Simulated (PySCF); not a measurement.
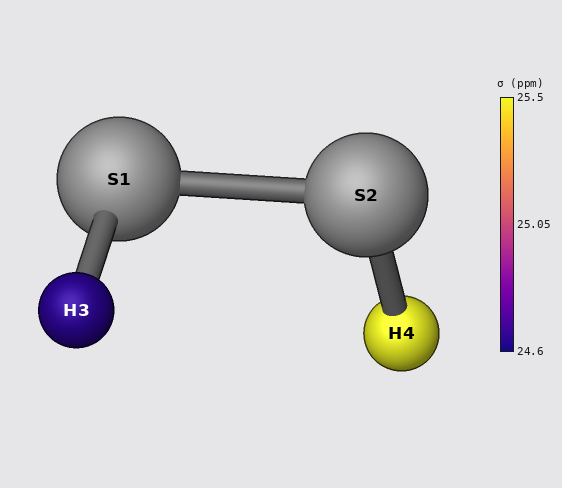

Atoms are coloured by their isotropic NMR shieldings (H only, the others grey). Geometry: a frame of a GFN2-xTB molecular-dynamics simulation, not a minimum. Level of theory: GIAO PBE0/pcSseg-1 NMR shielding, non-relativistic, gas phase (PySCF 2.14.0).

Give the isotropic NMR shieldings of the H atoms atom by atom.

```json
{"atom": "H3", "σ (ppm)": "24.65"}
{"atom": "H4", "σ (ppm)": "25.49"}
```

Cost: the PBE0/pcSseg-1 NMR shielding run behind this (4 atoms in its input) took 3 s of wall time on one thread (processor not recorded).
